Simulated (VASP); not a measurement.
# Band structure of ZnSe(110)

ZnSe(110) as a slab 16 Å thick, a = 4.000 Å and b = 5.657 Å in the plane. These bands were calculated in VASP with the r²SCAN functional (a plane-wave cutoff of 320 eV and 6 × 4 × 1 k-points). Dots are the computed points. Zero is the top of the valence band.

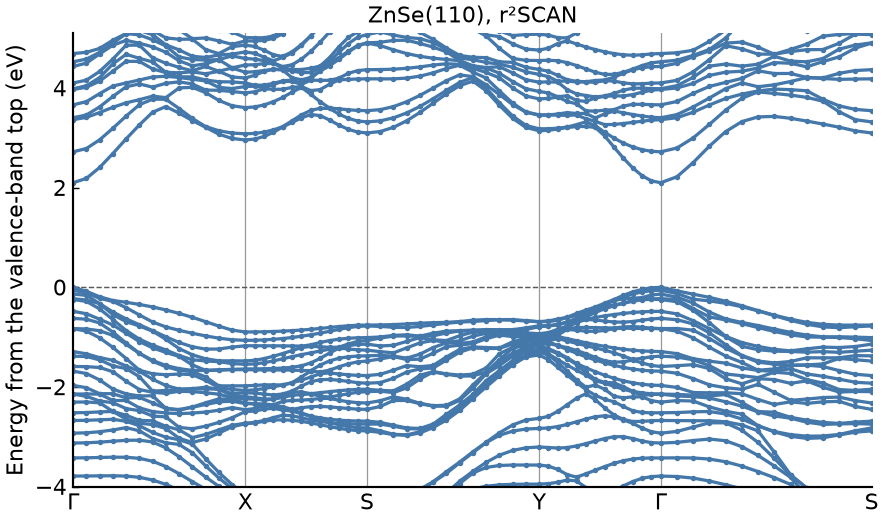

## Read from the plot

1. Where on the path is the highest filled state?
2. Where does the lowest empty state lie?
3. Is the gap on this path direct, and how large is it?

## Answers

1. At Γ.
2. At Γ.
3. Direct, 2.10 eV.

Its gap isn't that of the bulk: the slab is thin and has surfaces. The run leaves out spin–orbit coupling, which splits some of these bands by up to a few tenths of an eV.

Measured cost: 15 min on 4 MPI ranks of Intel Xeon Platinum 8488C (Sapphire Rapids), shared host (VASP, SCF and bands, r2SCAN, ZnSe, 18 atoms, k-mesh 6×4×1, cutoff 320 eV).
